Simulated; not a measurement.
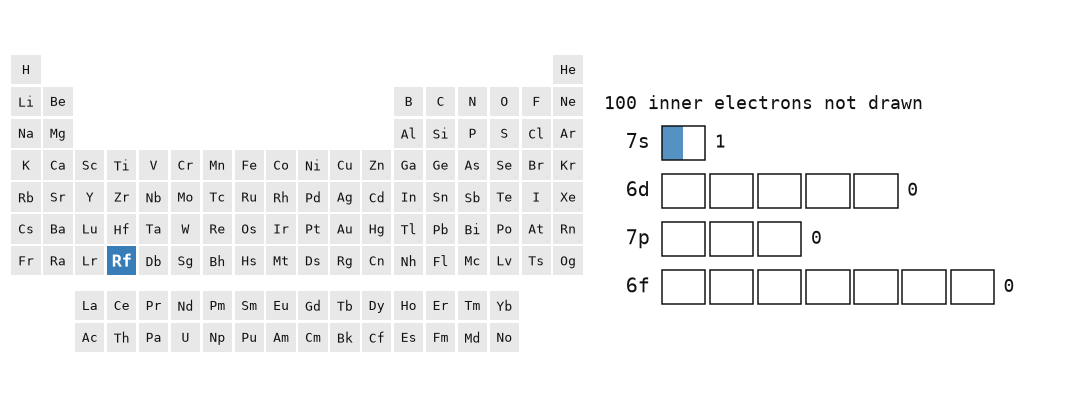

Fig. 1: Left, the place of rutherfordium in the periodic table; right, the outer shells as the input fills them: a box for each of the 2l + 1 orbitals, shaded by the share of the shell that is filled, with the electron count at the right.

**Atomic calculation, with input and output: Rf³⁺**

System: Rf³⁺, configuration [Rn] 5f14 7s1 6d0 7p0 6f0.
Method: non-relativistic Kohn-Sham, SCAN, spin-polarised, spherical densities, point nucleus (a radial solver).

**Input file**
```
Z 104
configuration [Rn] 5f14 7s1 6d0 7p0 6f0
relativity non-relativistic
functional scan,scan
spin polarised
nucleus point
```

Energies in input and log are in hartree, lengths in bohr.

Hardware: 1 CPU thread, shared host.

**The program's output**
```
1s      1   1.0000       -4760.78088526
2s      1   1.0000        -853.92869951
2p      1   3.0000        -831.13982559
3s      1   1.0000        -228.78225910
3p      1   3.0000        -216.93770042
3d      1   5.0000        -194.38795622
4s      1   1.0000         -65.22757149
4p      1   3.0000         -59.47106618
4d      1   5.0000         -48.58174105
4f      1   7.0000         -33.32554143
5s      1   1.0000         -17.52308640
5p      1   3.0000         -15.04870148
5d      1   5.0000         -10.55152319
6s      1   1.0000          -4.50067417
6p      1   3.0000          -3.63799300
7s      1   1.0000          -1.44243615
6d      1   0.0000          -2.63874557
7p      1   0.0000          -1.33728277
6f      1   0.0000          -1.09933488
1s      2   1.0000       -4760.78069669
2s      2   1.0000        -853.92843424
2p      2   3.0000        -831.13960677
3s      2   1.0000        -228.78201466
3p      2   3.0000        -216.93744778
3d      2   5.0000        -194.38772282
4s      2   1.0000         -65.22746931
4p      2   3.0000         -59.47093062
4d      2   5.0000         -48.58156699
4f      2   7.0000         -33.32534925
5s      2   1.0000         -17.52320497
5p      2   3.0000         -15.04880434
5d      2   5.0000         -10.55152860
5f      2   7.0000          -4.87660541
6s      2   1.0000          -4.50474515
6p      2   3.0000          -3.63974283
7s      2   0.0000          -1.62654932
6d      2   0.0000          -2.63874557
7p      2   0.0000          -1.33728277
6f      2   0.0000          -1.09933488
Etot None
Ekin 1.7491197846904155e+29
Encl -7.494053827662749e+29
Eh 1.0837741981799238e+55
Exc None
err None
it 4
```

**Outcome**

| quantity | value |
| --- | --- |
| outcome | not converged |
| kinetic energy | 174911978469041552658469486592.0000 hartree |
| electron–nucleus energy | −749405382766274894453087928320.0000 hartree |
| Hartree energy | 10837741981799238213078734403540093854175601547760631808.0000 hartree |
| SCF iterations | 4 |

**What went wrong**

The run did not meet its convergence test in 4 iterations, so its last values are not results.

The run behind this lasted 0.2 s of wall time on one thread (processor not recorded).
